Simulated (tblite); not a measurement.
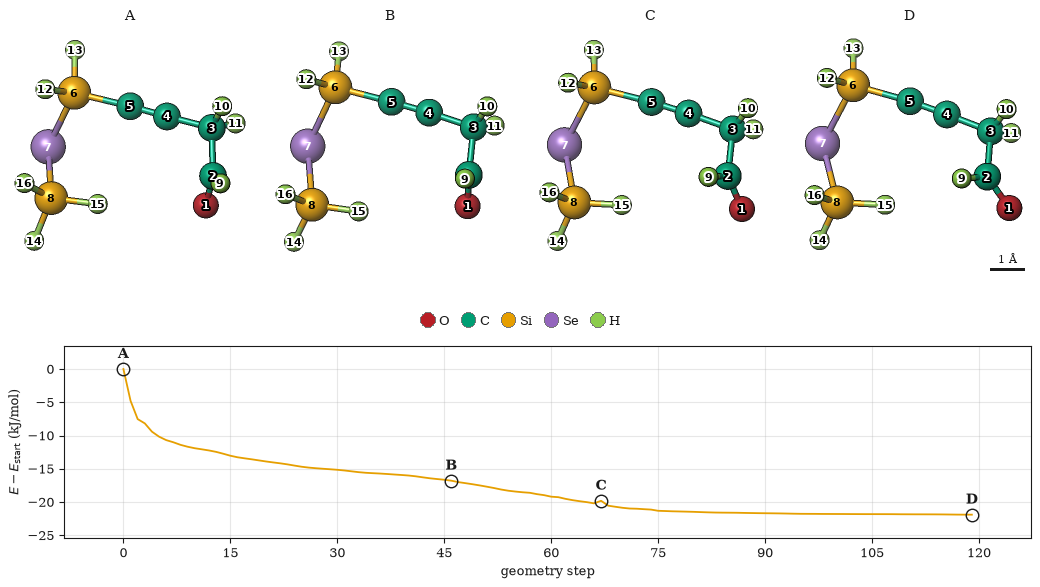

Frames of a relaxation of C$_{4}$H$_{8}$OSeSi$_{2}$, marked on the history of the run. A ball-and-stick model, seen at a tilt.

Method: GFN2-xTB geometry optimisation, gas phase (tblite 0.8.0). 

Describe the path.

Answer. The energy falls by 21.9 kJ/mol in 119 geometry steps. H9 moves most after the best rigid fit: 1.19 Å. Largest moves by element: H 1.19 Å, O 0.89 Å, Se 0.39 Å, Si 0.26 Å, C 0.18 Å. Some distances before and after: C5–Si6 1.816 → 1.846 Å, C3–H11 1.118 → 1.093 Å, Si6–Se7 2.282 → 2.306 Å, C2–H9 1.084 → 1.107 Å. Among the angles between lasting bonds that change: Si6–Se7–Si8 91.1° → 102.3°, H12–Si6–H13 109.1° → 114.8°, C3–C2–H9 118.7° → 113.3°. Among other motions, groups turn about C2–C3 by about 70°. From step 0 to 46: H9 moves most (0.49 Å), energy −16.8 kJ/mol. From step 46 to 67: O and H atoms move most (0.51 Å), energy −3.02 kJ/mol. From step 67 to 119: O1 moves most (0.35 Å), energy −2.09 kJ/mol.

Time and hardware: the GFN2-xTB geometry optimisation behind this (16 atoms in its input) took 1.8 s on one thread of Arm Neoverse N1, with a peak memory of 0.18 GiB. The host was shared with other jobs.
